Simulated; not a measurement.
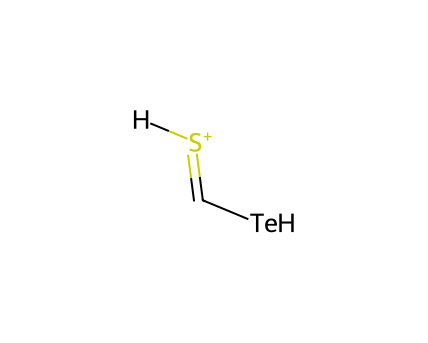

(Drawn from a calculation with the program.)

2D structure. State: charge +1, singlet.

Write the SMILES.

Answer. [H]/[S+]=C/[TeH]

Give the formula, hydrogens included.

Answer. CH3STe, charge +1.

An optimisation with PBE0-D4/def2-TZVP gave a structure of which point group?

Answer. Cs.

The PBE0-D4/def2-TZVP relaxation behind this (6 atoms in its input) needed 24 s on 2 threads of Arm Neoverse V1. The host was shared, so the time is rough. The program was a development build.
